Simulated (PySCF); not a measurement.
## C$_{4}$H$_{7}$O$_{2}$S (charge −1): NMR shielding calculation

The run: NMR shielding calculation of C$_{4}$H$_{7}$O$_{2}$S, charge −1. Method and program: GIAO PBE0/pcSseg-1 NMR shielding, non-relativistic, gas phase (PySCF 2.14.0).

The geometry comes from this level: GFN2-xTB. Figures and captions count atoms from 1; the log counts them from 0 in places.

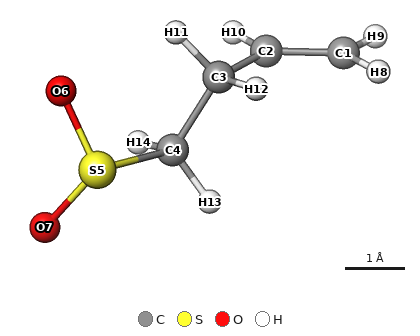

Fig. 1: The structure (ball-and-stick view, seen at a tilt; atoms are numbered from 1 in the order of the input).

Summary

| quantity | value |
| --- | --- |
| outcome | converged |
| total energy | −704.710925 hartree |
| HOMO | −0.37 eV |
| LUMO | 3.73 eV |
| isotropic shielding, C | 27.5 to 147.3 ppm |
| isotropic shielding, S | 35.7 ppm |
| isotropic shielding, O | 113.8 to 119.0 ppm |
| isotropic shielding, H | 25.4 to 31.2 ppm |
| hardware | 1 CPU thread, shared host |
| wall time | 30 s |
| peak memory | 0.74 GiB |

Input
```
{"job": {"kind": "nmr", "xc": "PBE0", "basis": "pcSseg-1"}, "charge": -1, "multiplicity": 1}
C     -2.085968     0.990699    -1.079436
C     -1.434504     0.036851    -0.431751
C     -0.252434     0.247448     0.445908
C      0.992512    -0.356900    -0.178398
S      2.419943    -0.352079     1.146697
O      1.712871    -0.960577     2.312062
O      3.394751    -1.285090     0.511853
H     -1.818694     2.029962    -0.968277
H     -2.907310     0.782015    -1.748655
H     -1.725819    -0.998020    -0.573800
H     -0.388936    -0.249723     1.412467
H     -0.092352     1.313659     0.626209
H      1.338820     0.202902    -1.048241
H      0.846443    -1.401617    -0.448804
```

The first line tells a small driver script what to run in PySCF; the rest is the geometry in Å.

Launched with:
```bash
OMP_NUM_THREADS=1 python <driver script> task.json out
```

Output
```
coarse grid: 12480 points
cycle   1  E = -704.3787117075  dE =  1.155e+00  |g| = 1.167e+00  |ddm| = 3.641e+00
cycle   2  E = -703.6916298985  dE =  6.871e-01  |g| = 2.177e+00  |ddm| = 4.190e+00
cycle   3  E = -704.6287853539  dE = -9.372e-01  |g| = 2.499e-01  |ddm| = 3.292e+00
cycle   4  E = -704.6425569053  dE = -1.377e-02  |g| = 1.070e-01  |ddm| = 3.993e-01
cycle   5  E = -704.6452732950  dE = -2.716e-03  |g| = 3.304e-02  |ddm| = 1.323e-01
cycle   6  E = -704.6455290740  dE = -2.558e-04  |g| = 8.970e-03  |ddm| = 3.908e-02
cycle   7  E = -704.6455478574  dE = -1.878e-05  |g| = 3.201e-03  |ddm| = 9.033e-03
cycle   8  E = -704.6455503402  dE = -2.483e-06  |g| = 5.647e-04  |ddm| = 3.637e-03
final grid: 116600 points
cycle   9  E = -704.7108947634  dE = -1.939e-05  |g| = 1.166e-02  |ddm| = 2.699e-02
cycle  10  E = -704.7108411804  dE =  5.358e-05  |g| = 1.947e-02  |ddm| = 3.454e-02
cycle  11  E = -704.7109239815  dE = -8.280e-05  |g| = 2.259e-03  |ddm| = 2.342e-02
cycle  12  E = -704.7109250759  dE = -1.094e-06  |g| = 2.511e-04  |ddm| = 2.092e-03
cycle  13  E = -704.7109250894  dE = -1.348e-08  |g| = 1.469e-04  |ddm| = 4.945e-04
cycle  14  E = -704.7109250932  dE = -3.829e-09  |g| = 5.128e-05  |ddm| = 1.797e-04
cycle  15  E = -704.7109250937  dE = -4.893e-10  |g| = 1.316e-05  |ddm| = 5.822e-05
```

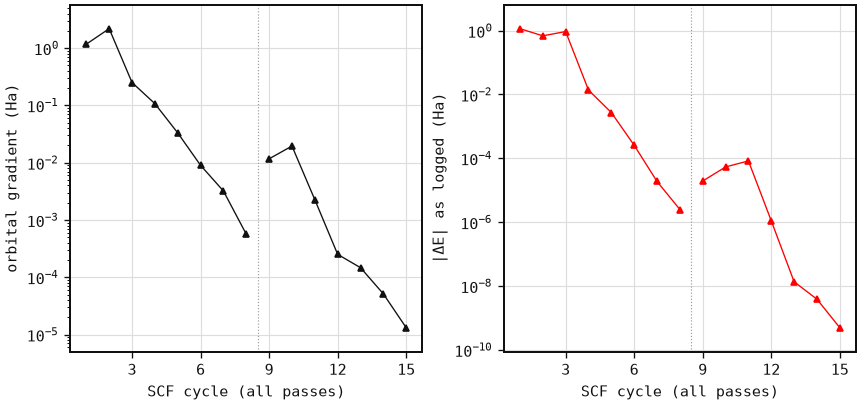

Fig. 2: Convergence of the self-consistent field: orbital gradient and size of the energy change against the SCF cycle. The dotted line marks the change from a coarse to the final integration grid. The first 8 cycles use a coarse grid, the final grid takes over at cycle 9, and the field converges after 15 cycles in all.

```
converged SCF energy = -704.7109250937

GIAO shielding tensors (ppm)
atom      isotropic    diamagn.    paramagn.     s11        s22        s33       span
  0 C       79.652     254.221    -174.569    -24.679    108.815    154.819    179.498
  1 C       27.462     255.894    -228.432   -103.868     36.123    150.130    253.998
  2 C      147.337     248.521    -101.184    130.497    143.360    168.153     37.656
  3 C      113.669     251.340    -137.671     78.528     95.387    167.092     88.564
  4 S       35.659    1048.564   -1012.904    -49.161     -6.391    162.529    211.690
  5 O      118.959     403.504    -284.545    -20.844    125.976    251.746    272.589
  6 O      113.775     400.210    -286.435     -0.009    107.267    234.066    234.075
  7 H       27.048      32.412      -5.364     24.136     26.102     30.907      6.771
  8 H       27.286      29.985      -2.699     24.318     25.996     31.542      7.224
  9 H       25.358      32.534      -7.176     22.298     25.049     28.728      6.430
 10 H       28.935      31.379      -2.444     25.057     28.429     33.319      8.263
 11 H       30.190      32.722      -2.532     26.768     29.801     34.000      7.232
 12 H       30.145      32.981      -2.835     27.945     30.999     31.493      3.548
 13 H       31.200      33.378      -2.178     28.905     30.299     34.397      5.492
```

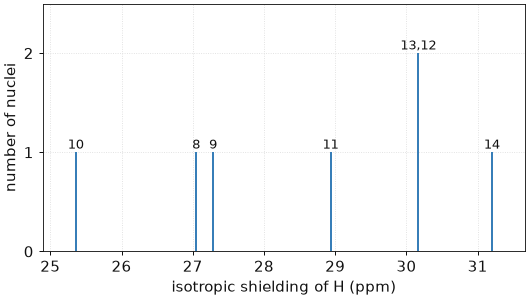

Fig. 3: Isotropic shieldings of the hydrogen nuclei in this fixed geometry, labelled by atom number; shielding grows to the right, so chemical shift grows to the left. The least shielded is H10 (25.4 ppm), the most shielded H14 (31.2 ppm).

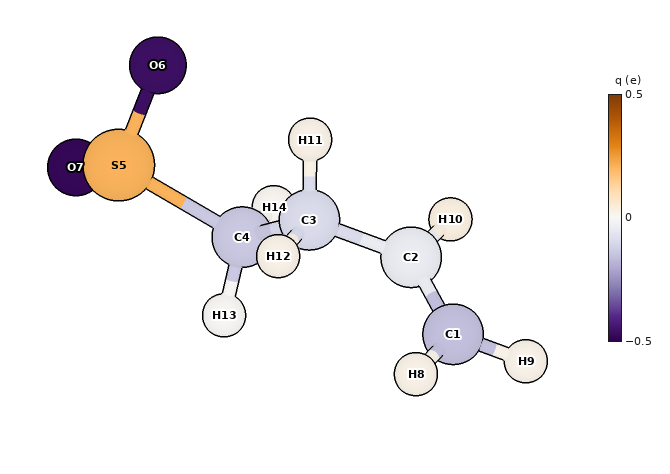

Fig. 4: Hirshfeld charges, as the colour of each atom (ball-and-stick view, seen at a tilt; atoms are numbered from 1 in the order of the input). By element: C −0.15 to −0.04, S +0.21, O −0.48 to −0.46 and H +0.01 to +0.03 e.

Hardware used: one thread of Intel Xeon at 2.7 GHz. The machine was shared with other jobs.
